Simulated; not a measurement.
```sh
dft run in.yaml --threads 8 --pin off --events-out ev --progress --plain --max-ram 19148MiB
```

```yaml
crystal:
  periodic: [false, false, false]
  atoms:
    - {symbol: Si, position_ang: [0.684034, -1.282100, 0.424771]}
    - {symbol: C, position_ang: [-0.800769, -0.213190, -0.033968]}
    - {symbol: N, position_ang: [-2.038071, -0.637631, -0.238838]}
    - {symbol: O, position_ang: [-0.664392, 1.057562, -0.403824]}
    - {symbol: H, position_ang: [0.238648, 1.331938, -0.202814]}
    - {symbol: H, position_ang: [1.271630, -0.201376, 1.311031]}
    - {symbol: H, position_ang: [-0.046261, -2.124784, 1.443802]}
    - {symbol: H, position_ang: [-2.725925, -0.047151, -0.679489]}
    - {symbol: H, position_ang: [-2.285467, -1.578415, 0.007576]}
basis:
  gaussian: {orbitals: def2-TZVP}
hamiltonian: {xc: pbe0, dispersion: d4}
phonons: {temperatures: {t_min: 298.15, t_max: 900, t_step: 200}}
```

Describe the molecule in this file.

The molecule is CH₅NOSi. This geometry has C1 symmetry. Coordination: 1 Si trigonal pyramidal; 1 C trigonal planar; 1 N trigonal planar; 1 O bent.

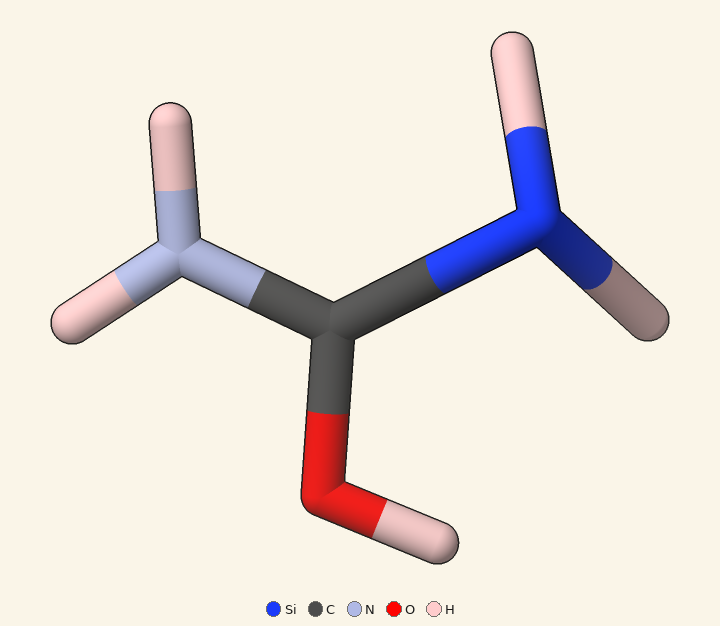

Run time: a run of the PBE0-D4/def2-TZVP vibrational analysis behind this (9 atoms in its input) needed 46 s (wall time) on 8 threads of Arm Neoverse V1. The host was shared, so the time is rough. The program was a development build.
